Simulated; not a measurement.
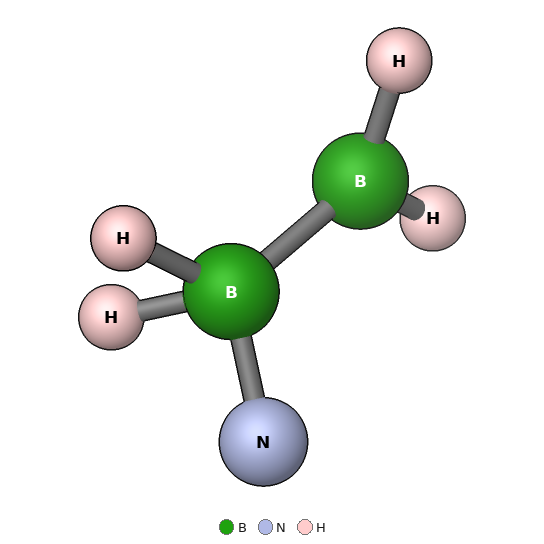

Starting geometry of the run.

Input:

```yaml
crystal:
  periodic: [false, false, false]
  atoms:
    - {symbol: B, position_ang: [-1.021676, 0.345503, -0.516537]}
    - {symbol: B, position_ang: [0.352750, 0.067420, 0.424529]}
    - {symbol: N, position_ang: [1.022784, -1.113707, 0.157671]}
    - {symbol: H, position_ang: [-1.762021, -0.546095, -0.883241]}
    - {symbol: H, position_ang: [-1.335549, 1.433136, -0.979051]}
    - {symbol: H, position_ang: [0.801115, 0.942719, 1.191057]}
    - {symbol: H, position_ang: [0.451641, -0.133278, 1.552555]}
basis:
  gaussian: {orbitals: def2-SVPD}
total_charge: -1
hamiltonian: {xc: pbe, dispersion: d4}
relax: {f_tol: 0.03, max_steps: 250}
```

Command:

```sh
dft run in.yaml --threads 2 --pin off --events-out ev --progress --plain --max-ram 4352MiB
```

Result (its end):

```
749 factors; their error is unknown
mean field -2900.11221036 eV, -106.5771579639 hartree, gradient 1.9e-5 eV, S^2 0.000000; 1 other end points of the search recorded, 0 dependent functions left out
the calculation of the forces begins
reference -2900.11225787 eV, -106.5771597101 hartree; 11, 11 occupied and 81, 81 virtual orbitals, 749 factors
Total energy: -2900.20704941 eV, -106.5806432348 hartree
Atom 0 at    -1.504964     0.267532    -1.410304 Å, force     0.000777     0.002442     0.002082 eV/Å
Atom 1 at    -0.435858     0.156836    -0.179365 Å, force    -0.000828    -0.000099     0.000569 eV/Å
Atom 2 at     0.401084     0.074009     0.797140 Å, force    -0.004191     0.000855     0.000601 eV/Å
Atom 3 at    -2.682326    -0.065649    -1.304080 Å, force     0.000128    -0.001179    -0.002265 eV/Å
Atom 4 at    -1.206687     0.693000    -2.523175 Å, force     0.001488    -0.001618     0.000327 eV/Å
Atom 5 at     2.211671    -0.085176     3.096597 Å, force     0.001106    -0.001032    -0.002689 eV/Å
Atom 6 at     1.726125    -0.044855     2.470170 Å, force     0.001521     0.000630     0.001377 eV/Å
Dipole moment:    -0.373936     0.036869    -0.434505 e Å
```

Run time: the run behind this (7 atoms in its input) took 60 s (wall time) on 2 threads of Arm Neoverse N1. The host was shared, and the program was a development build.
